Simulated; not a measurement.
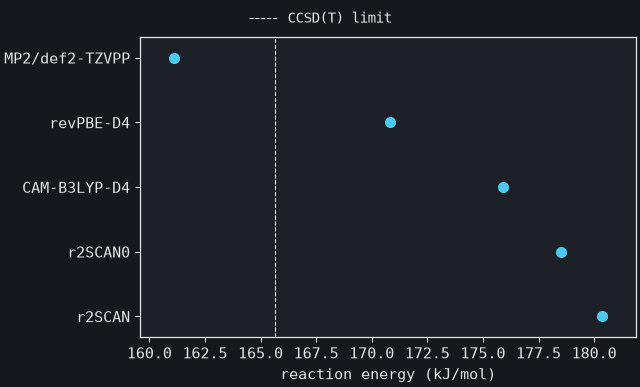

Electronic reaction energy of SnBrCl ([Cl][Sn][Br]) [singlet] + C₂H₆ (CC) → C₂H₅BrSn (C[CH2][Sn][Br]) [singlet] + HCl (Cl) (SMILES in brackets) at several levels (functionals in def2-TZVPP unless a basis is named), isolated molecules at PBE0-D4 triple-zeta geometries, minima by their frequencies, no zero-point or thermal terms. The line is frozen-core CCSD(T) at the basis limit (MP2 extrapolated from triple and quadruple zeta, plus CCSD(T) less MP2 in a smaller set). No dispersion term is added to r2SCAN0 and r2SCAN. The distance of MP2/def2-TZVPP to the limit includes basis error. Core potentials past Kr. The limit lies 7.4 kJ/mol from CCSD(T)/def2-TZVPP, so the line itself is uncertain by a part of that.

Which level comes closest to the line (CCSD(T) limit), and which misses most?

Closest MP2/def2-TZVPP (161.1 kJ/mol), against 165.7 kJ/mol; farthest r2SCAN (180.4 kJ/mol).

What do zero-point energy and temperature add?

Zero-point change −12.4 kJ/mol; at 298.15 K and 1 bar the CCSD(T) limit plus thermal terms gives an enthalpy of reaction of 156.1 and a free energy of 155.1 kJ/mol (harmonic PBE0-D4 modes, ideal gas).

Caveats: no scalar relativity up to krypton; outer-core shells are correlated without core-valence functions, which makes the correlated values less sure; spin-orbit coupling is left out, and with Sn it can shift these values; one conformer of each flexible molecule.
